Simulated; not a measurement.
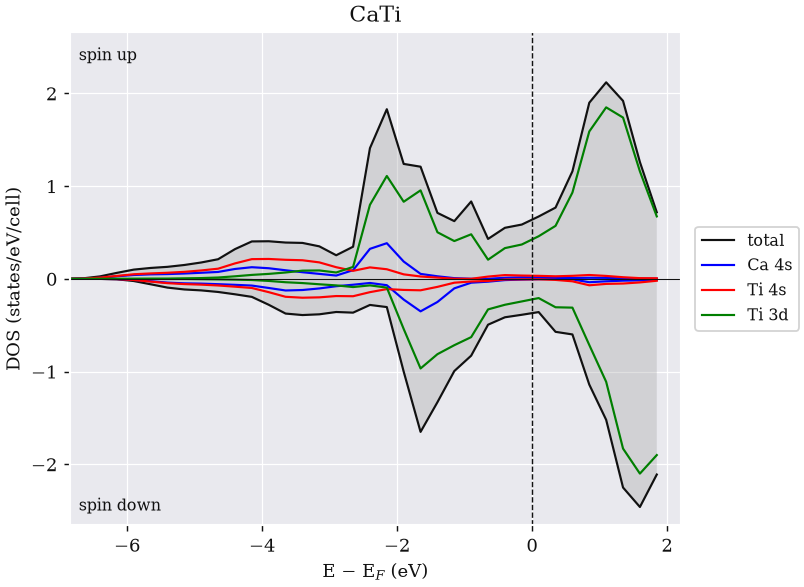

Density of states. Energies are counted from the Fermi level. The partial curves are projected on Löwdin-orthogonalised atomic shells. Spin-down states are drawn negative.

System: CaTi, space group Pm-3m (No. 221), 2 atoms in the cell.

```yaml
crystal:
  lattice:
    - [3.64431, 0.00000, 0.00000]
    - [0.00000, 3.64431, 0.00000]
    - [0.00000, 0.00000, 3.64431]
  atoms:
    - { symbol: Ti, position: [0.00000, 0.00000, 0.00000] }
    - { symbol: Ca, position: [0.50000, 0.50000, 0.50000] }
```

DFT with PBE0, PAW plane waves, spin-polarised, 5×5×5 k mesh, Gaussian smearing of 0.068 eV.

Question: Metal or insulator, and how many states lie at the Fermi level?

Answer: It is a metal. The density of states at the Fermi level is about 1 per eV and cell (mean within 0.25 eV), or 0.5 per atom.

Question: What do the unequal spin channels mean for the moment?

Answer: The two spin channels differ: the cell has a net moment of 0.8 μB, with spin up in the majority.

Question: How spin-polarised are the states at the Fermi level?

Answer: At the Fermi level spin up gives about 0.63 and spin down about 0.37 states per eV, a polarisation (up − down)/(up + down) of about 0.3.

This magnetic state lies 138 meV an atom above the lowest one found. The structure was built from a prototype or by substitution, so it need not be a known phase.

Time and hardware: the run behind this (2 atoms in its input) took 83 s of wall time on 2 threads (processor not recorded). The program was a development build.
